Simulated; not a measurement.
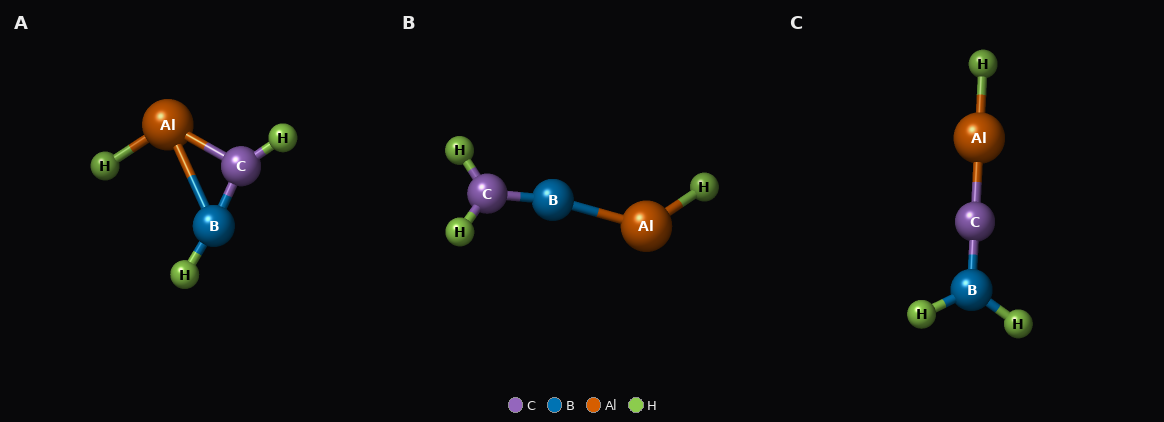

3 stationary structures of one formula. Charge 0, doublet. Geometries: PBE0-D4/def2-TZVP. Electronic energies: B3LYP-D4/def2-TZVPP, without zero-point energy. No frequency run is at hand to confirm each as a minimum.

**Which structure is the most stable?**

A is lowest (Cs); B lies 0.605 eV above it, C lies 1.161 eV above it.

Run times: 3 timed runs behind this (B3LYP-D4/def2-TZVPP; inputs of 6 atoms) needed 2.7 to 3.1 s of wall time each, on 2 threads of Arm Neoverse V2. The hosts were shared, and the program was a development build.
